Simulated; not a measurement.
# Hf3Si2: a trial structure relaxed, part 3 of 3

Aim: relax a trial structure of Hf3Si2 and see where it ends.

DFT PBE, scalar-relativistic, plane waves, PAW. The steps go on from the part before.

**4. Relaxation on the finer mesh**

The end of the coarse run is made exact in the group found at a tolerance of 0.06 Å and reduced to its primitive cell.

The input, input.yaml:

```yaml
crystal:
  lattice:
    - [4.8160010788, 0.0, 0.0]
    - [0.0, 4.8160010788, 0.0]
    - [0.0, 0.0, 4.8160010788]
  atoms:
    - { symbol: Hf, position: [0.5, 0.0, 0.0] }
    - { symbol: Hf, position: [0.0, 0.5, 0.0] }
    - { symbol: Hf, position: [0.0, 0.0, 0.5] }
    - { symbol: Si, position: [0.5, 0.5, 0.5] }
    - { symbol: Si, position: [0.0, 0.0, 0.0] }
basis:
  ecutwfc: 420
kpoints:
  mp_grid: { grid: [8, 8, 8] }
hamiltonian:
  xc: pbe
scf:
  occupations: { method: gaussian, width: 0.1 }
output:
  forces: true
  stress: true
  eigenvalues: true
  write_density: true
  write_potential: true
  elf: true
  volumetric_format: npy
relax:
  adjacent_minimum: "off"
  f_tol: 0.01
  max_steps: 80
  cell: { stress_tol: 0.05 }
```

Launch:

```
dft run input.yaml --threads 1 --pin off --max-ram 2560MiB --backend cpu --events-out ev --progress --plain --runs-dir out
```

Log:

```text
Warning: RAYON_NUM_THREADS=1 ignored (pool sized by the plan → 1); use --threads N
Engine: dft, aarch64-unknown-linux-gnu
Pseudopotentials: kind: paw
Pseudopotential: Hf, paw, valence charge 26, recommended cutoff 420 eV (normal), Hf.paw
Pseudopotential: Si, paw, valence charge 4, recommended cutoff 420 eV (normal), Si.paw
Functional definition: PBE
  parameter kappa = 0.804
  parameter beta = 0.06672455060314922
  exchange = pbe_x(kappa = kappa, mu = beta*pi^2/3)
  correlation = pbe_c(beta = beta)
Crystal: 5 atoms, lattice volume = 111.702 Å³
Basis set: ecut = 420 eV, 2109 PW (Γ), exchange–correlation on 72×72×72 points (8 copies of the dense FFT grid, shifted against one another)
Bands: 52, of which v1, the nominal top of the filled ones, is band 43 counted from 1 (42 counted from 0)
Symmetry: 48 space group operations
Space group: Pm-3m (ITA 221), of the structure as read, at distance tolerance 4.8e-5 Å
k-points: 35 of 512
Non-local potential: Hf, projectors of the file, l = 0: 3, l = 1: 2, l = 2: 2, l = 3: 3
Non-local potential: Si, projectors of the file, l = 0: 2, l = 1: 2, l = 2: 2
PAW form: soft (Blöchl's): semilocal exchange-correlation on the pseudo side does not see the compensation charge
PAW one-centre angular grid: Hf, 590 points (default); XC on 64 Gauss nodes
PAW one-centre angular grid: Si, 110 points (default); XC on 64 Gauss nodes
Initial density: superposition of atomic densities (neutral atoms: chi_scale 0, normalization atom), corrected by the library's trained network
Initial wavefunctions: pseudopotential atomic-orbital guess
Functional: x = pbe(κ = 0.804, μ = 0.2195149727645171), c = pbe(β = 0.06672455060314922)
SCF iter   1: F=—  HF=-48433.794471 eV  |F-HF|=—  |Δ(HF+E_count)|=         —  Δρ=4.27e-3  dr2=3.29e-2  ethr=1.77e-3  ⟨swp⟩=5.3  Hψ=5904  notcnv=0
preconditioner: auto → Kerker (q_TF=auto, 2.612 Å⁻¹)  [metal: Δε(μ)=0.026 eV  Ē_g=16.207 eV  σ=0.100 eV  W_gap=0.15  n_scr=32 (ndim 8)  ℏωp=31.4 eV  f_vac=0.000  D(μ)=3.21/eV (n_scr^D=26)]
SCF iter   2: F=—  HF=-48433.790207 eV  |F-HF|=—  |Δ(HF+E_count)|=   4.26e-3  Δρ=2.45e-3  dr2=1.15e-2  ethr=3.83e-5  ⟨swp⟩=1.7  Hψ=2264  notcnv=0
SCF iter   3: F=—  HF=-48433.787753 eV  |F-HF|=—  |Δ(HF+E_count)|=   2.45e-3  Δρ=4.99e-4  dr2=5.32e-4  ethr=1.33e-5  ⟨swp⟩=2.0  Hψ=2097  notcnv=0
SCF iter   4: F=—  HF=-48433.787583 eV  |F-HF|=—  |Δ(HF+E_count)|=   1.70e-4  Δρ=2.97e-4  dr2=1.87e-4  ethr=6.18e-7  ⟨swp⟩=2.1  Hψ=2909  notcnv=0
SCF iter   5: F=—  HF=-48433.787520 eV  |F-HF|=—  |Δ(HF+E_count)|=   6.29e-5  Δρ=1.16e-4  dr2=1.29e-5  ethr=2.17e-7  ⟨swp⟩=2.1  Hψ=3043  notcnv=0
SCF iter   6: F=—  HF=-48433.787481 eV  |F-HF|=—  |Δ(HF+E_count)|=   3.92e-5  Δρ=3.16e-5  dr2=1.32e-6  ethr=1.49e-8  ⟨swp⟩=2.0  Hψ=2094  notcnv=0
SCF iter   7: F=-48433.787481 eV  HF=-48433.787481 eV  |F-HF|=2.81e-8  |Δ(HF+E_count)|=   9.06e-8  Δρ=6.34e-6  dr2=3.56e-8  ethr=1.16e-10  ⟨swp⟩=10.9  Hψ=13306  notcnv=0
SCF 1 converged in 7 iterations: F = -48433.787481 eV  dr2 = 3.56e-8
relax step   1: F+E_penalty+E_count = -48433.78748060 eV  Δ(F+E_penalty+E_count) = +0.000e0 eV  max|allowed force component| = 2.548e-29 eV/Å  Δτ_max = 0.0000 Å  P = +0.360 GPa  Ω = 111.702 Å³  (7 SCF iters, dr2 threshold 1.00e-7 eV, accepted)
Crystal: 5 atoms, lattice volume = 112.240 Å³
Initial density: handed on by an earlier stage of this run
Initial wavefunctions: those handed on with the density
iter 1 solved again at ethr=9.21e-7 eV; its pass at ethr=3.10e-3 eV (dr2=7.92e-4 eV) is discarded
SCF iter   1: F=—  HF=-48433.788043 eV  |F-HF|=—  |Δ(HF+E_count)|=         —  Δρ=4.06e-4  dr2=7.60e-4  ethr=9.21e-7  ⟨swp⟩=2.2  Hψ=7590  notcnv=0
preconditioner: auto → Kerker (q_TF=auto, 2.610 Å⁻¹)  [metal: Δε(μ)=0.052 eV  Ē_g=11.361 eV  σ=0.100 eV  W_gap=0.28  n_scr=32 (ndim 8)  ℏωp=27.6 eV  f_vac=0.000  D(μ)=3.27/eV (n_scr^D=26)]
SCF iter   2: F=—  HF=-48433.787923 eV  |F-HF|=—  |Δ(HF+E_count)|=   1.20e-4  Δρ=2.37e-4  dr2=2.83e-4  ethr=8.84e-7  ⟨swp⟩=1.4  Hψ=1848  notcnv=0
SCF iter   3: F=—  HF=-48433.787819 eV  |F-HF|=—  |Δ(HF+E_count)|=   1.04e-4  Δρ=6.30e-5  dr2=7.98e-6  ethr=3.30e-7  ⟨swp⟩=2.0  Hψ=2156  notcnv=0
SCF iter   4: F=—  HF=-48433.787811 eV  |F-HF|=—  |Δ(HF+E_count)|=   7.87e-6  Δρ=4.08e-5  dr2=2.79e-6  ethr=9.28e-9  ⟨swp⟩=2.0  Hψ=3322  notcnv=0
SCF iter   5: F=-48433.787810 eV  HF=-48433.787811 eV  |F-HF|=1.79e-7  |Δ(HF+E_count)|=   8.61e-7  Δρ=1.39e-5  dr2=2.98e-7  ethr=3.76e-10  ⟨swp⟩=6.7  Hψ=12779  notcnv=0
SCF 2 converged in 5 iterations: F = -48433.787810 eV  dr2 = 2.98e-7
relax step   2: F+E_penalty+E_count = -48433.78781043 eV  Δ(F+E_penalty+E_count) = -3.298e-4 eV  max|allowed force component| = 4.898e-30 eV/Å  Δτ_max = 0.0000 Å  P = -0.092 GPa  Ω = 112.240 Å³  energy of the carried Pulay correction = -1.175e-4 eV  (5 SCF iters, dr2 threshold 3.24e-7 eV, accepted)
Crystal: 5 atoms, lattice volume = 112.130 Å³
iter 1 solved again at ethr=3.95e-8 eV; its pass at ethr=3.10e-3 eV (dr2=3.39e-5 eV) is discarded
SCF iter   1: F=—  HF=-48433.787919 eV  |F-HF|=—  |Δ(HF+E_count)|=         —  Δρ=8.79e-5  dr2=3.29e-5  ethr=3.95e-8  ⟨swp⟩=2.2  Hψ=7566  notcnv=0
preconditioner: auto → Kerker (q_TF=auto, 2.610 Å⁻¹)  [metal: Δε(μ)=0.047 eV  Ē_g=11.361 eV  σ=0.100 eV  W_gap=0.25  n_scr=32 (ndim 8)  ℏωp=27.6 eV  f_vac=0.000  D(μ)=3.25/eV (n_scr^D=26)]
SCF iter   2: F=—  HF=-48433.787882 eV  |F-HF|=—  |Δ(HF+E_count)|=   3.71e-5  Δρ=4.99e-5  dr2=1.19e-5  ethr=3.83e-8  ⟨swp⟩=1.5  Hψ=1856  notcnv=0
SCF iter   3: F=—  HF=-48433.787867 eV  |F-HF|=—  |Δ(HF+E_count)|=   1.49e-5  Δρ=1.62e-5  dr2=4.77e-7  ethr=1.38e-8  ⟨swp⟩=2.0  Hψ=2899  notcnv=0
SCF iter   4: F=—  HF=-48433.787866 eV  |F-HF|=—  |Δ(HF+E_count)|=   6.97e-7  Δρ=7.38e-6  dr2=8.99e-8  ethr=5.55e-10  ⟨swp⟩=2.0  Hψ=3358  notcnv=0
SCF iter   5: F=-48433.787866 eV  HF=-48433.787866 eV  |F-HF|=8.25e-9  |Δ(HF+E_count)|=   2.66e-8  Δρ=2.22e-6  dr2=7.45e-9  ethr=2.45e-11  ⟨swp⟩=7.5  Hψ=10714  notcnv=0
SCF 3 converged in 5 iterations: F = -48433.787866 eV  dr2 = 7.45e-9
relax step   3: F+E_penalty+E_count = -48433.78786610 eV  Δ(F+E_penalty+E_count) = -5.567e-5 eV  max|allowed force component| = 8.171e-30 eV/Å  Δτ_max = 0.0000 Å  P = -0.000 GPa  Ω = 112.130 Å³  energy of the carried Pulay correction = -9.356e-5 eV  (5 SCF iters, dr2 threshold 2.11e-8 eV, accepted)
Initial wavefunctions: pseudopotential atomic-orbital guess (no wavefunctions were taken with the density)
iter 1 solved again at ethr=1.32e-7 eV; its pass at ethr=3.10e-3 eV (dr2=1.14e-4 eV) is discarded
SCF iter   1: F=—  HF=-48433.788017 eV  |F-HF|=—  |Δ(HF+E_count)|=         —  Δρ=5.38e-6  dr2=1.07e-8  ethr=1.32e-7  ⟨swp⟩=3.0  Hψ=10144  notcnv=0
eigensolver tolerance schedule: the retry pair's looser diagonalisation over-reported the residual by 10654.66 of it (diagonalisation noise at 0.84 of the residual, at the tolerance the schedule requests for it); recorded, not acted on — ethr = c·dr2/N_el stays at c = 1.0e-1
preconditioner: auto → Kerker (q_TF=auto, 2.610 Å⁻¹)  [metal: Δε(μ)=0.048 eV  Ē_g=11.361 eV  σ=0.100 eV  W_gap=0.25  n_scr=32 (ndim 8)  ℏωp=27.6 eV  f_vac=0.000  D(μ)=3.25/eV (n_scr^D=26)]
SCF iter   2: F=—  HF=-48433.787976 eV  |F-HF|=—  |Δ(HF+E_count)|=   4.09e-5  Δρ=3.47e-6  dr2=6.77e-9  ethr=1.24e-11  ⟨swp⟩=3.2  Hψ=4742  notcnv=0
SCF iter   3: F=—  HF=-48433.787976 eV  |F-HF|=—  |Δ(HF+E_count)|=   1.29e-9  Δρ=1.89e-6  dr2=2.37e-9  ethr=7.88e-12  ⟨swp⟩=2.1  Hψ=2137  notcnv=0
SCF iter   4: F=—  HF=-48433.787976 eV  |F-HF|=—  |Δ(HF+E_count)|=  4.22e-10  Δρ=3.24e-7  dr2=1.59e-10  ethr=2.76e-12  ⟨swp⟩=2.0  Hψ=2916  notcnv=0
SCF iter   5: F=-48433.787976 eV  HF=-48433.787976 eV  |F-HF|=1.46e-11  |Δ(HF+E_count)|=  5.09e-11  Δρ=1.75e-7  dr2=3.62e-11  ethr=1.00e-12  ⟨swp⟩=6.8  Hψ=9227  notcnv=0
SCF 4 converged in 5 iterations: F = -48433.787976 eV  dr2 = 3.62e-11
relax step   4: F+E_penalty+E_count = -48433.78797577 eV  Δ(F+E_penalty+E_count) = -1.097e-4 eV  max|allowed force component| = 2.898e-29 eV/Å  Δτ_max = 0.0000 Å  P = -0.000 GPa  Ω = 112.130 Å³  stress off target by 3.11e-4 GPa  SCF on the basis re-selected at this cell (its energy is not comparable with the rows above)  (5 SCF iters)
basis re-selected at this cell: Δ(F+E_penalty+E_count) = -1.097e-4 eV, ΔP = +0.000 GPa vs the last step (what re-selecting the basis moved, of the pressure what is left beyond the Pulay correction that the steps carried, after the strain that the cell walked since its last selection, with what the two solves' SCF thresholds leave and, on support functions, any second-order correction that the steps lacked; it is no measure of the basis error at this ecutwfc). This SCF's stress stands 3.11e-4 GPa from its target on what of the cell is left free (relax.cell.stress_tol is 5.00e-2 GPa) and its largest allowed force component is 2.90e-29 eV/Å (relax.f_tol is 1.00e-2 eV/Å): within both
SCF converged after 5 iterations
Free energy (F): -48433.787976 eV
Harris-Foulkes:  -48433.787976 eV  (|F-HF|=1.46e-11)
Internal energy: -48433.771721 eV  (E = F + TS)
E sigma→0 (E₀):  -48433.779848 eV
Entropy (-TS):   -0.016255 eV (-3.251 meV/atom)
Fermi energy:    14.297598 eV
--- Per-component energies (eV) ---
  E_band       = -301.483646
  E_kinetic    = 1348.086767
  E_local      = -19375.203131  (includes V_loc(G=0)·N_el)
  E_nonlocal   = -3681.176802
  E_hartree    = 9012.881013
  E_xc         = -1007.982923
  E_vxc        = -888.823168  (∫ρ·V_xc dr)
  E_paw        = -21805.507552  (= ΣΔE_a)
  E_vpaw       = 4269.870476  (= ΣTr[D̂ρ^β])
  E_aug_tail   = 0.000010  (compensation charges beyond the density's cutoff)
  E_ewald      = -12924.869101
  E_smearing   = -0.016255  (= −TS)
  E_closure    = 0.000000  (closes the sum)
  Σ components = -48433.787976   (vs F -48433.787976, Δ=0.00e0)
--- Forces (eV/Å), atoms counted from 1 ---
  atom   1  Hf    -0.00000000    -0.00000000    -0.00000000
  atom   2  Hf     0.00000000     0.00000000     0.00000000
  atom   3  Hf     0.00000000    -0.00000000     0.00000000
  atom   4  Si     0.00000000    -0.00000000     0.00000000
  atom   5  Si    -0.00000000     0.00000000     0.00000000
  max |Σ_I F_I| component: 3.39e-29 eV/Å
--- Stress (GPa, compression-positive) ---
       -0.000311      -0.000000       0.000000
       -0.000000      -0.000311      -0.000000
        0.000000      -0.000000      -0.000311
  P = ⅓ Tr σ = -0.0003 GPa (-0.003 kbar)
--- Band table (eV; the first three rows and the last of 35) ---
  k-point 0: bands = ["-48.1859", "-48.1627", "-48.1627", "-17.0127", "-17.0127", "-17.0127", "-16.8361", "-16.8361", "-16.8361", "-16.7303", "-16.7303", "-16.7303", "1.7918", "1.7918", "1.7918", "1.8014", "1.8014", "1.8014", "1.8470", "1.8622", "1.8622", "1.8622", "1.8673", "1.8673", "1.8673", "1.8770", "1.8770", "1.8871", "1.8871", "1.8871", "1.8987", "1.8987", "1.8987", "3.8349", "6.5359", "12.2524", "12.2524", "12.2524", "12.3742", "12.3742", "12.4307", "12.4307", "12.4307", "14.4726", "15.1584", "15.1584", "15.1584", "15.9300", "15.9300", "16.1472", "16.1472", "16.1472"]
  k-point 1: bands = ["-48.1851", "-48.1634", "-48.1627", "-17.0067", "-17.0067", "-17.0036", "-16.8378", "-16.8378", "-16.8365", "-16.7428", "-16.7348", "-16.7348", "1.7917", "1.7923", "1.7923", "1.8012", "1.8012", "1.8015", "1.8479", "1.8618", "1.8629", "1.8629", "1.8674", "1.8674", "1.8676", "1.8759", "1.8770", "1.8842", "1.8870", "1.8870", "1.8978", "1.8978", "1.8979", "3.9549", "6.5806", "11.4727", "12.2185", "12.2185", "12.2952", "12.3803", "12.3803", "12.5137", "13.0350", "13.7096", "15.1679", "15.1679", "15.2647", "15.9409", "16.0245", "16.3966", "16.3966", "16.8936"]
  k-point 2: bands = ["-48.1829", "-48.1655", "-48.1627", "-16.9906", "-16.9906", "-16.9768", "-16.8433", "-16.8433", "-16.8376", "-16.7774", "-16.7459", "-16.7459", "1.7914", "1.7935", "1.7935", "1.8003", "1.8003", "1.8016", "1.8506", "1.8608", "1.8644", "1.8644", "1.8685", "1.8685", "1.8685", "1.8729", "1.8770", "1.8779", "1.8866", "1.8866", "1.8954", "1.8954", "1.8960", "4.2842", "6.6639", "10.6070", "12.1450", "12.1450", "12.2397", "12.2639", "12.2639", "12.4075", "12.9148", "13.7228", "15.2285", "15.2285", "15.7032", "15.7314", "15.9641", "17.0177", "17.0177", "17.5948"]
  k-point 34: bands = ["-48.1700", "-48.1700", "-48.1700", "-17.1668", "-16.9704", "-16.9704", "-16.9704", "-16.7488", "-16.7488", "-16.7488", "-16.7327", "-16.7327", "1.7913", "1.7913", "1.7913", "1.8028", "1.8028", "1.8028", "1.8195", "1.8569", "1.8569", "1.8569", "1.8580", "1.8580", "1.8743", "1.8743", "1.8743", "1.8884", "1.8884", "1.8965", "1.9064", "1.9064", "1.9064", "7.0140", "7.5292", "8.8760", "8.8760", "8.8760", "11.9679", "11.9679", "11.9679", "14.4170", "14.4170", "14.4170", "14.8905", "14.8905", "14.8905", "15.8825", "16.9158", "16.9158", "18.6892", "18.6892"]
--- Relaxed structure (3 steps of the walk, 3 accepted, 1 SCFs on fresh bases) ---
  F+E_penalty+E_count = -48433.78797577 eV   max|allowed force component| = 2.898e-29 eV/Å   (the final SCF, on the basis selected at the relaxed cell)
  cell:  # Å, volume = 112.1302 Å³
    - [4.8221515818626015, -1.6049416203226965e-35, 0.0]
    - [-1.6049416203226965e-35, 4.8221515818626015, 0.0]
    - [6.419766481290786e-35, 0.0, 4.8221515818626015]
  atoms:
    - { symbol: Hf, position: [0.5, -4.816531699144618e-38, -8.852004202723417e-38] }
    - { symbol: Hf, position: [2.9159543255323152e-37, 0.5, 4.165649036716129e-38] }
    - { symbol: Hf, position: [3.957366584614741e-37, 2.994060247155982e-38, 0.5] }
    - { symbol: Si, position: [0.5, 0.5, 0.5] }
    - { symbol: Si, position: [-2.2911069701222654e-37, 1.0414122586107367e-38, 2.8638837124842377e-38] }
```

Run time: 42 s. Hardware: 1 thread of Arm Neoverse V2, shared host; peak memory 0.47 GiB.

The steps of the relaxation:

| step | energy from step 1 (eV/cell) | largest force component (eV/Å) | pressure (GPa) | volume (Å³) |
| --- | --- | --- | --- | --- |
| 1 | 0.0000 | 0.0000 | 0.36 | 111.70 |
| 2 | -0.0003 | 0.0000 | -0.09 | 112.24 |
| 3 | -0.0004 | 0.0000 | 0.00 | 112.13 |
| 4 | -0.0005 | 0.0000 | 0.00 | 112.13 |

Step 1 is the start. Step 4 repeats the geometry before it on a plane-wave basis chosen anew for that cell, so its energy need not be comparable with the rows above.

|  | before | after | change |
| --- | --- | --- | --- |
| a (Å) | 4.816 | 4.822 | +0.1 % |
| b (Å) | 4.816 | 4.822 | +0.1 % |
| c (Å) | 4.816 | 4.822 | +0.1 % |
| volume (Å³/atom) | 22.34 | 22.43 | +0.4 % |
| shortest distance (Å) | 2.408 | 2.411 | +0.1 % |
| space group (0.01 Å) | Pm-3m | Pm-3m | same |

The run keeps the 48 symmetry operations of the start, so it could not have lowered the symmetry.

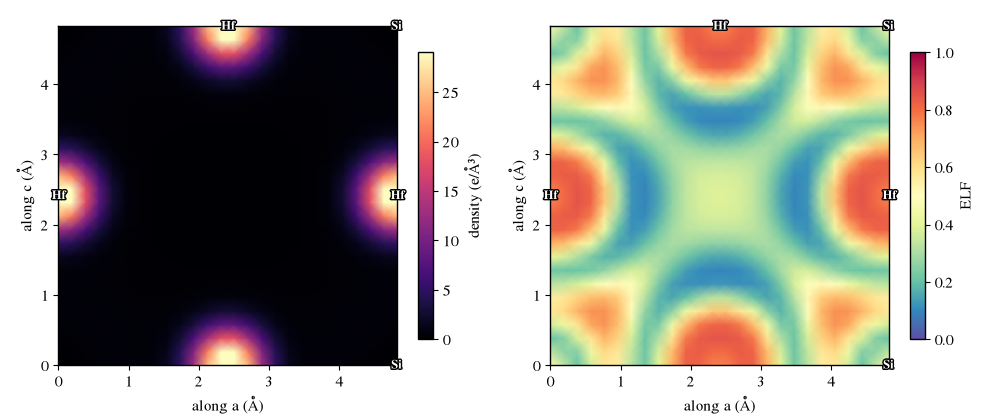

Density (left) and ELF (right) in a lattice plane of the grid's cell (edges 4.82 and 4.82 Å, at 0.000 of the third edge), which holds Hf and Si. Only atoms in the plane are labelled; the density scale stops at 29.03 e/Å³. Both are smooth fields of the valence electrons: close to the nuclei they are not physical.

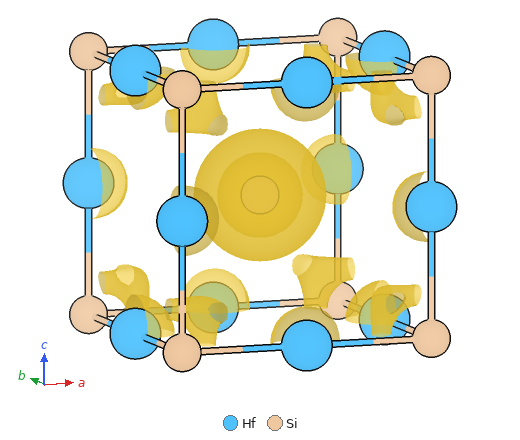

Surface of ELF = 0.72, drawn in one cell.

The highest ELF values outside the cores: 0.79 beside Si, off the lines to its neighbours, 1.0 Å from Si; 0.78 in the shell around Si, 1.0 Å from Si.

**5. Changing settings: mp_grid.shift [0.5, 0.5, 0.5]**

The input, input.yaml:

```yaml
crystal:
  lattice:
    - [4.8221515819, 0.0, 0.0]
    - [0.0, 4.8221515819, 0.0]
    - [0.0, 0.0, 4.8221515819]
  atoms:
    - { symbol: Hf, position: [0.5, 0.0, 0.0] }
    - { symbol: Hf, position: [0.0, 0.5, 0.0] }
    - { symbol: Hf, position: [0.0, 0.0, 0.5] }
    - { symbol: Si, position: [0.5, 0.5, 0.5] }
    - { symbol: Si, position: [0.0, 0.0, 0.0] }
basis:
  ecutwfc: 420
kpoints:
  mp_grid: { grid: [8, 8, 8], shift: [0.5, 0.5, 0.5] }
hamiltonian:
  xc: pbe
scf:
  occupations: { method: gaussian, width: 0.1 }
output:
  forces: true
  eigenvalues: true
  stress: true
```

Launch:

```
dft run input.yaml --threads 1 --pin off --max-ram 2560MiB --backend cpu --events-out ev --progress --plain --runs-dir out
```

Log, shortened:

```text
Warning: RAYON_NUM_THREADS=1 ignored (pool sized by the plan → 1); use --threads N
[...]
[... 4 set-up lines as earlier in the session ...]
[...]
Crystal: 5 atoms, lattice volume = 112.130 Å³
[...]
  atom   2  Hf     0.00000000    -0.00000000     0.00000000
  atom   3  Hf     0.00000000    -0.00000000     0.00000000
  atom   4  Si     0.00000000    -0.00000000     0.00000000
  atom   5  Si    -0.00000000     0.00000000    -0.00000000
[...]
--- Stress (GPa, compression-positive) ---
        0.005834       0.000000       0.000000
        0.000000       0.005834       0.000000
       -0.000000       0.000000       0.005834
  P = ⅓ Tr σ = 0.0058 GPa (0.058 kbar)
--- Band table (eV; the first three rows and the last of 20) ---
[...]
```

It took 6 s on 1 thread of Arm Neoverse V2, shared host; peak memory 0.4 GiB.

```csv
run,ending,energy change,pressure (GPa),gap (eV),force (eV/Å),cycles,time
step 4,converged,0,0.0,0.00,0.00,-,42 s
variant,converged,-0.9 meV/atom,0.0,0.00,0.00,8,6 s
```

Changing the k-point mesh moves the energy by -0.9 meV/atom. The energy is not variational in the mesh, so the sign tells nothing.

**6. Results**

The summary covers parts 1 to 3. Changes of volume or cell count from the first structure of part 1.

| quantity | value |
| --- | --- |
| symmetry at the end (tolerance 0.05 Å) | space group Pm-3m (No. 221) |
| conventional cell | a = 4.822 Å, b = 4.822 Å, c = 4.822 Å, α = 90.00°, β = 90.00°, γ = 90.00° |
| volume | 22.43 Å³/atom |
| energy over the elements | +0.38 eV/atom |
| gap on the mesh | none (metal) |

In words: The space group Pm-3m (No. 221) is kept, and the volume per atom grows by 31.8 % from the first guess. The formation energy is positive, so the separate elements lie lower. No finished test with a distortion of lower symmetry is shown, so the end may be a saddle point. The runs treat Hf without spin-orbit coupling.
